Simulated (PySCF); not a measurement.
## Run report: ZnH$_{2}$, single-point calculation

- system: ZnH$_{2}$
- method: FCI/STO-3G, RHF (PySCF 2.14.0)

A bond length was changed on purpose from its optimised value. The run did not end well.

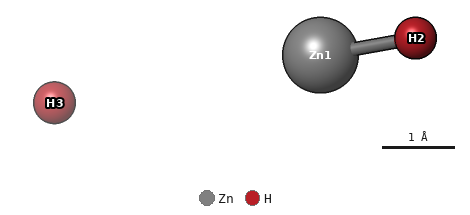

The structure as given in the input (ball-and-stick view, seen at a tilt; atoms are numbered from 1 in the order of the input). Sticks mark near contacts.

## Input (calc.py)
```python
from pyscf import gto, scf, mcscf
from pyscf import fci

molecule = gto.M(
    atom='''
Zn    -0.059844    -0.074947     5.097784
H     -0.094483    -0.117390     7.930445
H      0.033864     0.041990    -2.832359
''',
    verbose=3,
    spin=0,
    max_memory=1860,
    unit='bohr',
    basis='sto-3g',
)

mf = scf.RHF(molecule)
mf.conv_tol = 1e-10
mf.kernel()
if not mf.converged:
    mf = mf.newton().run(mf.mo_coeff, mf.mo_occ)

cas = mcscf.CASCI(mf, mf.mo_coeff.shape[-1] - 5, (molecule.nelec[0] - 5, molecule.nelec[1] - 5))  # full CI above the frozen core
cas.fcisolver = fci.direct_spin0.FCI(molecule)  # even spin states alone
cas.kernel()
print('<S^2> = %.4f' % cas.fcisolver.spin_square(cas.ci, cas.ncas, cas.nelecas)[0])
e_tot = cas.e_tot
print('E(%s) = %.9f' % ('FCI', e_tot))
```

Machine: 1 thread of Arm Neoverse V1, 24 GiB of memory available, shared host.

Run as:
```bash
OMP_NUM_THREADS=1 python calc.py
```

## Log
```
SCF not converged.
SCF energy = -1757.71068876112
converged SCF energy = -1758.06442686173
CASCI E = -1758.51064707384  E(CI) = -230.852946953870  S^2 = 5.9999999
<S^2> = 6.0000
E(FCI) = -1758.510647074
```

## Outcome

- outcome: not converged
- total energy: −1758.510647 hartree
- SCF energy: −1758.064427 hartree
- correlation energy: −0.446220 hartree
- basis functions: 20
- HOMO of the SCF reference: −1.62 eV
- LUMO of the SCF reference: 1.75 eV
- wall time: 5.3 min
- peak memory: 0.52 GiB

The run did not converge. Its last values are not results.
